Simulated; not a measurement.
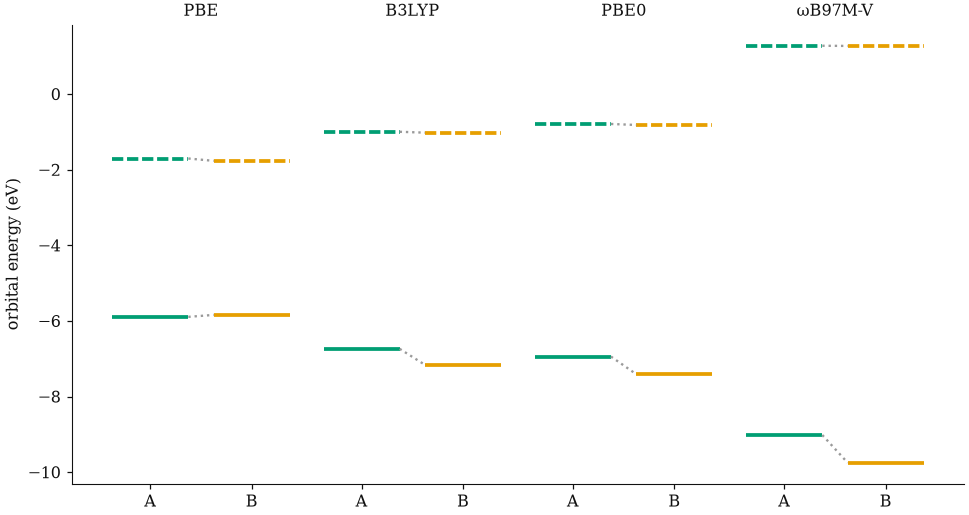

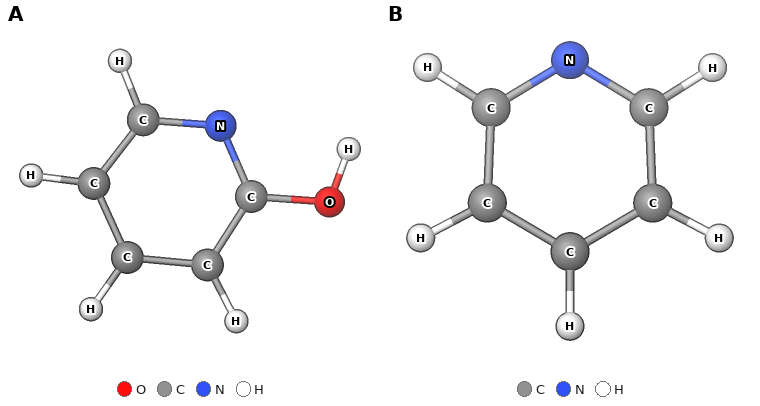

One change: A, C₅H₅NO (SMILES Oc1ccccn1), becomes B, C₅H₅N (SMILES c1ccncc1). OH on C is replaced by H. HOMO (solid) and LUMO (dashed) computed in def2-TZVPP at PBE0-D4/def2-TZVP geometries, both minima by their frequencies, gas phase. Empty levels above zero depend strongly on the basis.

What does the change do to HOMO and LUMO?

PBE: the HOMO rises by 0.05 eV, the LUMO falls by 0.06 eV, and the separation goes from 4.19 to 4.07 eV. B3LYP: the HOMO falls by 0.42 eV, the LUMO falls by 0.02 eV, and the separation goes from 5.74 to 6.14 eV. PBE0: the HOMO falls by 0.47 eV, the LUMO falls by 0.03 eV, and the separation goes from 6.15 to 6.59 eV. ωB97M-V: the HOMO falls by 0.73 eV, the LUMO hardly moves, and the separation goes from 10.30 to 11.02 eV.

Do the functionals agree on the effect?

Not on every direction; the HOMO shift lies between −0.73 and 0.05 eV and the LUMO shift between −0.06 and 0.00 eV, while the separations themselves differ by up to 6.9 eV between functionals.
